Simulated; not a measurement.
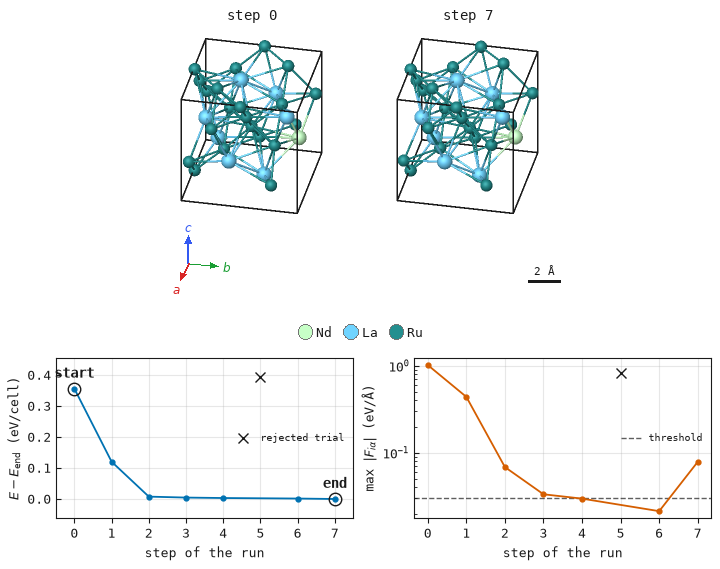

First and last geometry of a relaxation of a defect cell of composition La7NdRu16, with the history of the run. The picture is a ball-and-stick view of the cell of the calculation (origin shifted), seen from a free direction.

Atoms near the defect were shaken at random by about 0.05 Å in each direction, so part of the fall in energy undoes that.

Theory: DFT PBEsol, scalar-relativistic, plane waves, PAW. Settings: plane-wave cutoff 420 eV; k-point mesh 3 × 3 × 3; occupations gaussian; smearing width 0.05 eV; collinear spin; atoms relaxed in a fixed cell; force threshold 0.03 eV/Å; at most 40 steps.

Read the history and describe the run.

The run was cut off at its time limit before the relaxation converged, so the last structure is only a point on the way. The energy falls by 0.356 eV per cell of the calculation in 6 accepted moves (7 points after the start). The largest force component goes from 1 to 0.079 eV/Å. The line search rejected the trial step at point 5 of the run. The forces were under the threshold at step 4, but the run went on from there. The atom that moves furthest is a Ru atom (0.19 Å roughly along [2 3 −1]). By element the largest moves are Ru 0.19 Å, Nd 0.06 Å, La 0.06 Å. The cell doesn't change. Near-neighbour distances that change, for instance: Ru–Ru 2.785 → 2.537 Å, Ru–Ru 2.609 → 2.822 Å, Ru–Ru 2.787 → 2.610 Å, Ru–Ru 2.767 → 2.605 Å. The run took 33 min on 8 threads of Arm Neoverse V2, with other jobs on the host, peak memory 8.6 GiB.

```json
{"step": "0", "E − E(0), meV/atom": "0.00", "largest force component, eV/Å": "1.0215", "note": ""}
{"step": "1", "E − E(0), meV/atom": "-9.82", "largest force component, eV/Å": "0.4397", "note": ""}
{"step": "2", "E − E(0), meV/atom": "-14.51", "largest force component, eV/Å": "0.0685", "note": ""}
{"step": "3", "E − E(0), meV/atom": "-14.63", "largest force component, eV/Å": "0.0333", "note": ""}
{"step": "4", "E − E(0), meV/atom": "-14.70", "largest force component, eV/Å": "0.0297", "note": ""}
{"step": "5", "E − E(0), meV/atom": "1.55", "largest force component, eV/Å": "0.8210", "note": "rejected"}
{"step": "6", "E − E(0), meV/atom": "-14.77", "largest force component, eV/Å": "0.0213", "note": ""}
{"step": "7", "E − E(0), meV/atom": "-14.82", "largest force component, eV/Å": "0.0788", "note": ""}
```

Limits of the set-up: the periodic images lie only 7.6 Å apart, so the values are limited by the cell's size; 4f states are treated without a Hubbard U.
